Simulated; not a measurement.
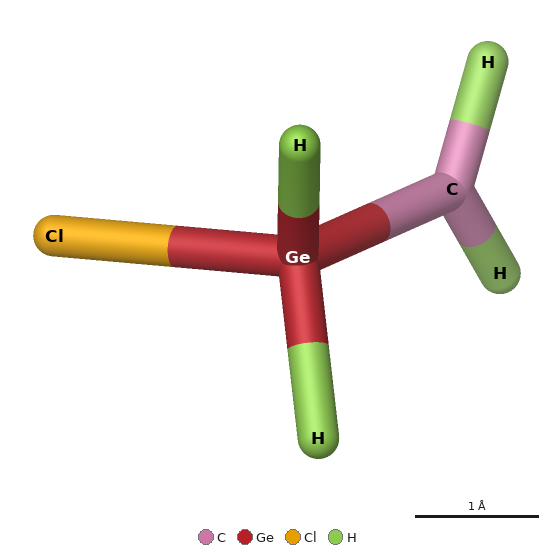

The structure as it stands in the input.

Input:

```yaml
crystal:
  periodic: [false, false, false]
  atoms:
    - {symbol: C, position_ang: [-1.019157, -0.067948, -0.617480]}
    - {symbol: Ge, position_ang: [0.542265, -0.113828, 0.482640]}
    - {symbol: Cl, position_ang: [1.989168, 1.280729, -0.337085]}
    - {symbol: H, position_ang: [-1.118422, -0.701472, -1.491394]}
    - {symbol: H, position_ang: [-1.812269, 0.651648, -0.449854]}
    - {symbol: H, position_ang: [0.256257, 0.369972, 1.908986]}
    - {symbol: H, position_ang: [1.223260, -1.487101, 0.458387]}
basis:
  gaussian: {orbitals: "6-31G*"}
magnetization: {spin_polarized: true, initial_magnetization: 1}
hamiltonian: {xc: {name: revPBE}, dispersion: d3bj}
md: {timestep: 2 fs, n_steps: 20, ensemble: nve, temperature: 1500, initial_velocities: maxwell_boltzmann, seed: 618}
```

It was started with:

```sh
dft run in.yaml --threads 4 --pin off --events-out ev --progress --plain --max-ram 10444MiB
```

Result (its end):

```
mean field -70126.78792965 eV, -2577.1119227706 hartree, gradient 1.9e-5 eV, S^2 0.754403; 1 other end points of the search recorded, 0 dependent functions left out
the calculation of the forces begins
reference -70126.78797166 eV, -2577.1119243145 hartree; 30, 29 occupied and 47, 48 virtual orbitals, 933 factors
md step    20: t =    40.00 fs  T =   736.9 K  F+E_penalty+E_count = -70127.09173729 eV  E_kin = 0.476237 eV  conserved = -70126.61550005 eV  (29 SCF iters, 5 dispersion substeps)
Total energy: -70127.09177930 eV, -2577.1230890392 hartree
Atom 0 at    -1.213634    -0.283994    -0.417473 Å, force    -0.381964     0.013079    -0.528028 eV/Å
Atom 1 at     0.470472    -0.124291     0.411575 Å, force     2.156711     1.212011     1.060397 eV/Å
Atom 2 at     2.216389     1.395805    -0.281742 Å, force    -1.506621    -1.074211     0.273078 eV/Å
Atom 3 at    -1.681446    -1.200777    -0.036639 Å, force    -0.356671     0.015566    -0.235703 eV/Å
Atom 4 at    -1.765249     0.370029    -1.108768 Å, force     0.194959    -0.170180     0.223081 eV/Å
Atom 5 at     0.214991     0.430293     1.917665 Å, force     0.214607    -0.332995    -0.755455 eV/Å
Atom 6 at     1.279765    -1.485337     0.444763 Å, force    -0.321021     0.336730    -0.037370 eV/Å
Dipole moment:    -0.688603    -0.460772     0.075725 e Å
```

The calculation finished and met its thresholds.

Timing: the run behind this (7 atoms in its input) needed 19 s of wall time on 4 threads of AMD EPYC 7B13. The host was shared, so the time is rough. The program was a development build.
